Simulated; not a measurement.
Abstraction of H: N2H4 + BF2 → N2H3 + BHF2

Species: N2H4 (hydrazine) `NN`, singlet; BF2 `F[B]F`, doublet; N2H3 (hydrazinyl radical) `[NH]N`, doublet; BHF2 `FBF`, singlet. A radical takes H: the energy is the difference in strength between the N–H bond broken and the B–H bond made.

Shapes, held fixed at every level: PBE0-D4/def2-TZVP. Flexible molecules stand in one conformer, not always the lowest. Programs: an electronic-structure code. The zero-point and thermal change to 298 K, harmonic and unscaled (PBE0-D4/def2-TZVP), is -8.3 kJ/mol.

```json
{"level": "MP2/def2-TZVPP", "kind": "perturbation theory", "ΔH(298 K) (kJ/mol)": "-94.4", "less CCSD(T)/CBS estimate": "+15.3", "core time (sum over the molecules)": "–"}
{"level": "HF/def2-SVP", "kind": "Hartree–Fock", "ΔH(298 K) (kJ/mol)": "-128.9", "less CCSD(T)/CBS estimate": "-19.2", "core time (sum over the molecules)": "–"}
{"level": "r2SCAN-D4/def2-TZVPP", "kind": "meta-GGA", "ΔH(298 K) (kJ/mol)": "-113.4", "less CCSD(T)/CBS estimate": "-3.7", "core time (sum over the molecules)": "18 s"}
{"level": "B3LYP/6-31G* (Cartesian functions)", "kind": "global hybrid", "ΔH(298 K) (kJ/mol)": "-140.7", "less CCSD(T)/CBS estimate": "-31.0", "core time (sum over the molecules)": "8.9 s"}
{"level": "r2SCAN0-D4/def2-TZVPP", "kind": "global hybrid", "ΔH(298 K) (kJ/mol)": "-113.0", "less CCSD(T)/CBS estimate": "-3.3", "core time (sum over the molecules)": "15 s"}
{"level": "wB97X-V/def2-TZVPP", "kind": "range-separated hybrid", "ΔH(298 K) (kJ/mol)": "-121.7", "less CCSD(T)/CBS estimate": "-12.0", "core time (sum over the molecules)": "23 s"}
{"level": "CCSD(T)/CBS estimate", "kind": "coupled cluster or CI", "ΔH(298 K) (kJ/mol)": "-109.7", "less CCSD(T)/CBS estimate": "0.0", "core time (sum over the molecules)": "14 min"}
```

The highest level, CCSD(T)/CBS estimate, gives ΔH(298 K) = -109.7 kJ/mol; the levels span -140.7 to -94.4. The column of differences is taken from that level and isn't an error. No measured value is set beside it here. Open shells run unrestricted. The CBS estimate extrapolates MP2 from def2-TZVPP and def2-QZVPP and adds CCSD(T) − MP2 in the triple-zeta set, cores frozen. Core time is wall time times threads, on shared x86 and Arm servers, and rough.

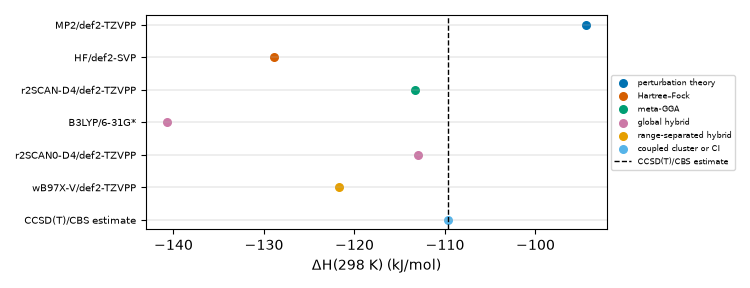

The values of the table, level by level.

Timing: 35 of the runs behind this took 0.28 to 14 s of wall time each (median 2 s), on 1 to 4 threads of various Arm Neoverse and Intel Xeon processors (where recorded). Among them: CCSD(T)/def2-SVP single point (4 runs), 0.35 to 1.3 s each on 2 to 4 threads; r2SCAN0-D4/def2-TZVPP single point (4 runs), 1.4 to 2 s each on 2 to 4 threads; r2SCAN-D4/def2-TZVPP single point (4 runs), 1.6 to 2.4 s each on 2 to 4 threads; wB97X-V/def2-TZVPP single point (4 runs), 1.9 to 3.2 s each on 2 to 4 threads; CCSD(T)/def2-TZVPP single point (4 runs), 2.1 to 5.5 s each on 2 to 4 threads; PBE0-D4/def2-TZVP vibrational analysis (4 runs), 7 to 14 s each on 2 to 4 threads. This isn't a like-for-like benchmark. Some hosts were shared with other jobs. The program was a development build.
